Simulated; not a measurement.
# Work function of Zr(0001) under Si

PBE in the unnamed code; the work function is that of the covered face.

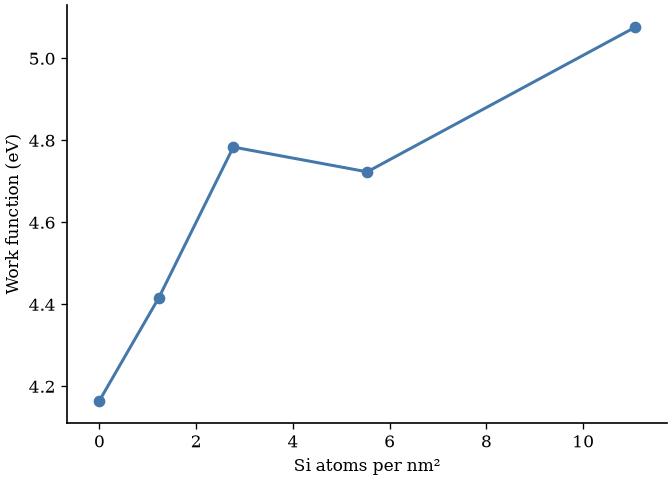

The clean face has 4.17 eV. With Si the work function rises to 5.08 eV at 11.1 per nm², the densest layer that was run. Si was placed in fcc hollows in every run. Whether layers this dense form on the real surface, or with other sites, isn't tested.

| Si per nm² | work function (eV) |
| --- | --- |
| 0.00 | 4.17 |
| 1.23 | 4.42 |
| 2.77 | 4.78 |
| 5.53 | 4.72 |
| 11.07 | 5.08 |

Unless a measurement is named, the values are calculated.

Measured cost of this study's runs, whether or not they are used above (unnamed code, PBE, cutoff 420 eV), all on 4 threads of Arm Neoverse V1, shared host:

| run | formula | atoms | k-mesh | wall time |
| --- | --- | --- | --- | --- |
| relaxation of atoms | Zr | 4 | 12×12×1 | 14 s |
| relaxation of atoms | Zr36Si | 37 | 4×4×1 | 17 min |
| relaxation of atoms and DOS | Zr16Si | 17 | 6×6×1 | 2.7 min |
| relaxation of atoms and DOS | Zr8Si | 18 | 6×6×1 | 11 min |
| relaxation of atoms | Zr4Si | 5 | 12×12×1 | 15 s |
